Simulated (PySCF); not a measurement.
**NMR shielding calculation of C7H8OS2**

C7H8OS2, SMILES C#C[C@@H]1CCS[C@H](C=O)S1, computed with GIAO PBE0/pcSseg-1 NMR shielding, non-relativistic, gas phase (PySCF 2.14.0).

The geometry comes from this level: GFN2-xTB. Figures and captions count atoms from 1; the log counts them from 0 in places.

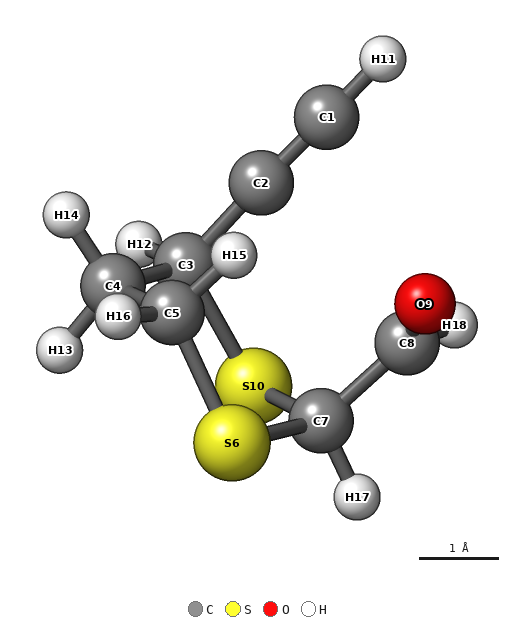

**Figure 1.** The structure as given in the input (ball-and-stick view, seen at a tilt; atoms are numbered from 1 in the order of the input). Bond lengths as drawn: C–C 1.20 to 1.53 Å, C–H 1.05 to 1.11 Å, C–O 1.19 Å and C–S 1.82 to 1.85 Å.

Input file
```
{"job": {"xc": "PBE0", "basis": "pcSseg-1", "kind": "nmr", "pop": true}, "charge": 0, "multiplicity": 1}
C     -1.227211     1.895568     1.173914
C     -1.199025     1.151011     0.236119
C     -1.110553     0.258282    -0.892523
C     -1.164336    -1.216097    -0.487670
C     -0.095418    -1.601183     0.523983
S      1.570407    -1.631853    -0.216255
C      1.689481     0.116874    -0.688763
C      1.727322     1.067962     0.475020
O      1.801649     0.753319     1.625196
S      0.406861     0.630371    -1.882291
H     -1.267177     2.542875     1.998304
H     -1.915441     0.479162    -1.600789
H     -1.059992    -1.832897    -1.383453
H     -2.146065    -1.408952    -0.045515
H     -0.078337    -0.918592     1.373678
H     -0.254642    -2.617686     0.880769
H      2.624662     0.213977    -1.247507
H      1.689055     2.124176     0.146125
```

The first line tells a small driver script what to run in PySCF; the rest is the geometry in Å.

Command:
```bash
OMP_NUM_THREADS=1 python <driver script> task.json out
```

Log
```
coarse grid: 16896 points
cycle   1  E = -1142.0994756255  dE =  1.632e+00  |g| = 8.124e-01  |ddm| = 4.260e+00
cycle   2  E = -1141.6408051054  dE =  4.587e-01  |g| = 1.728e+00  |ddm| = 2.618e+00
cycle   3  E = -1142.2332044108  dE = -5.924e-01  |g| = 1.547e-01  |ddm| = 2.036e+00
cycle   4  E = -1142.2380578669  dE = -4.853e-03  |g| = 7.215e-02  |ddm| = 2.218e-01
cycle   5  E = -1142.2389580697  dE = -9.002e-04  |g| = 3.742e-02  |ddm| = 8.308e-02
cycle   6  E = -1142.2392626042  dE = -3.045e-04  |g| = 1.009e-02  |ddm| = 3.322e-02
cycle   7  E = -1142.2392863778  dE = -2.377e-05  |g| = 2.925e-03  |ddm| = 1.068e-02
cycle   8  E = -1142.2392882756  dE = -1.898e-06  |g| = 8.396e-04  |ddm| = 3.458e-03
final grid: 156136 points
cycle   9  E = -1142.3178172555  dE = -4.941e-05  |g| = 1.365e-02  |ddm| = 5.733e-02
cycle  10  E = -1142.3177323554  dE =  8.490e-05  |g| = 2.495e-02  |ddm| = 3.011e-02
cycle  11  E = -1142.3178540888  dE = -1.217e-04  |g| = 3.186e-03  |ddm| = 2.080e-02
cycle  12  E = -1142.3178562640  dE = -2.175e-06  |g| = 5.336e-04  |ddm| = 3.411e-03
cycle  13  E = -1142.3178563239  dE = -5.995e-08  |g| = 2.575e-04  |ddm| = 7.590e-04
cycle  14  E = -1142.3178563370  dE = -1.310e-08  |g| = 1.232e-04  |ddm| = 2.865e-04
cycle  15  E = -1142.3178563407  dE = -3.705e-09  |g| = 1.944e-05  |ddm| = 1.415e-04
cycle  16  E = -1142.3178563408  dE = -9.368e-11  |g| = 4.296e-06  |ddm| = 2.857e-05
```

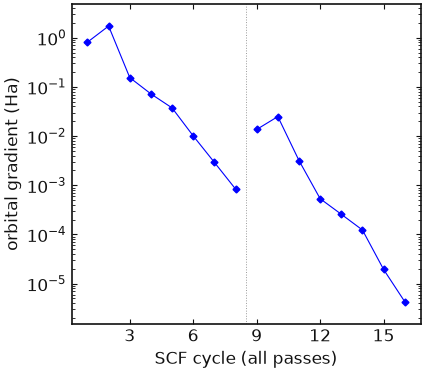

**Figure 2.** Convergence of the self-consistent field: orbital gradient against the SCF cycle. The dotted line marks the change from a coarse to the final integration grid. The first 8 cycles use a coarse grid, the final grid takes over at cycle 9, and the field converges after 16 cycles in all.

```
converged SCF energy = -1142.3178563408

GIAO shielding tensors (ppm)
atom      isotropic    diamagn.    paramagn.     s11        s22        s33       span
  0 C       98.799     257.266    -158.467     25.990     44.534    225.873    199.884
  1 C       99.773     265.591    -165.818     -7.259     15.833    290.744    298.003
  2 C      151.139     244.292     -93.153    145.306    151.443    156.667     11.361
  3 C      152.236     245.572     -93.336    139.276    141.317    176.116     36.840
  4 C      158.929     247.598     -88.670    150.316    155.643    170.827     20.511
  5 S      479.077    1054.193    -575.116    338.615    509.392    589.225    250.609
  6 C      125.163     256.196    -131.033    102.109    120.808    152.571     50.462
  7 C      -12.459     246.431    -258.890   -109.307     -9.635     81.564    190.871
  8 O     -351.842     399.874    -751.716   -946.877   -449.638    340.990   1287.867
  9 S      393.742    1054.699    -660.957    240.243    450.325    490.658    250.414
 10 H       29.525      34.017      -4.492     24.507     25.131     38.938     14.431
 11 H       28.222      28.330      -0.108     23.966     25.235     35.464     11.498
 12 H       29.472      29.091       0.380     26.771     27.002     34.643      7.872
 13 H       29.609      28.493       1.115     25.220     27.309     36.297     11.077
 14 H       27.635      29.269      -1.633     24.863     26.260     31.783      6.920
 15 H       29.500      28.675       0.825     23.521     27.273     37.706     14.184
 16 H       27.987      30.355      -2.369     22.843     26.584     34.533     11.690
 17 H       21.542      27.920      -6.377     18.701     20.659     25.267      6.566
```

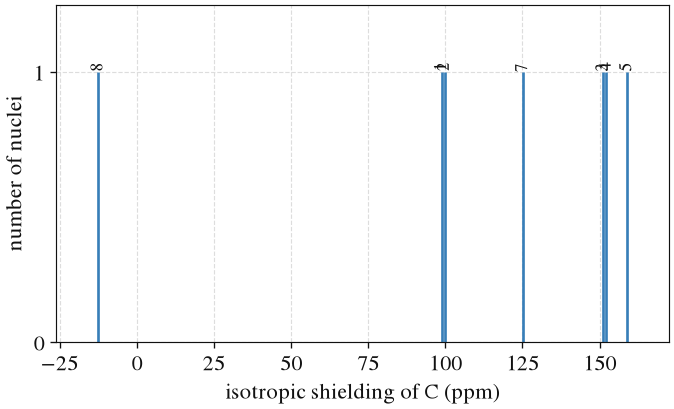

**Figure 3.** Isotropic shieldings of the carbon nuclei in this fixed geometry, labelled by atom number; shielding grows to the right, so chemical shift grows to the left. The least shielded is C8 (−12.5 ppm), the most shielded C5 (158.9 ppm).

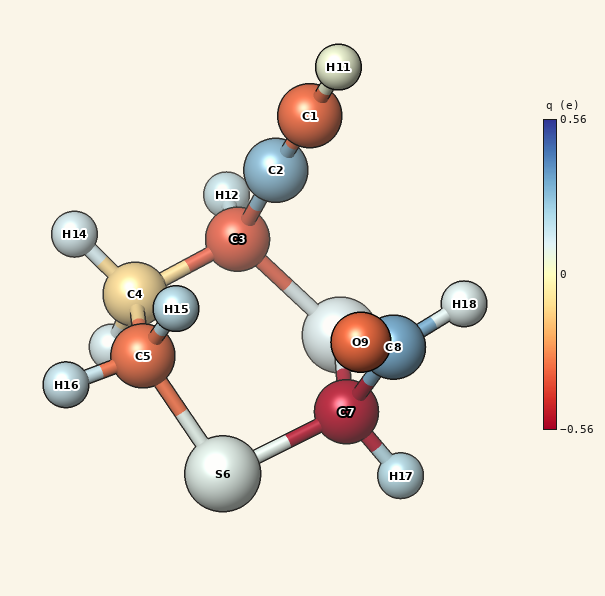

**Figure 4.** Mulliken charges, as the colour of each atom (ball-and-stick view, seen at a tilt; atoms are numbered from 1 in the order of the input). By element: C −0.53 to +0.34, S +0.09 to +0.11, O −0.33 and H +0.05 to +0.22 e.

Results in brief

- outcome: converged
- total energy: −1142.317856 hartree
- HOMO: −6.52 eV
- LUMO: −1.10 eV
- dipole moment: 2.00 D
- isotropic shielding, C: −12.5 to 158.9 ppm
- isotropic shielding, S: 393.7 to 479.1 ppm
- isotropic shielding, O: −351.8 ppm
- isotropic shielding, H: 21.5 to 29.6 ppm
- hardware: 1 CPU thread, shared host
- wall time: 40 s
- peak memory: 1.1 GiB

Hardware: one thread of Arm Neoverse V2. The machine was shared with other jobs.
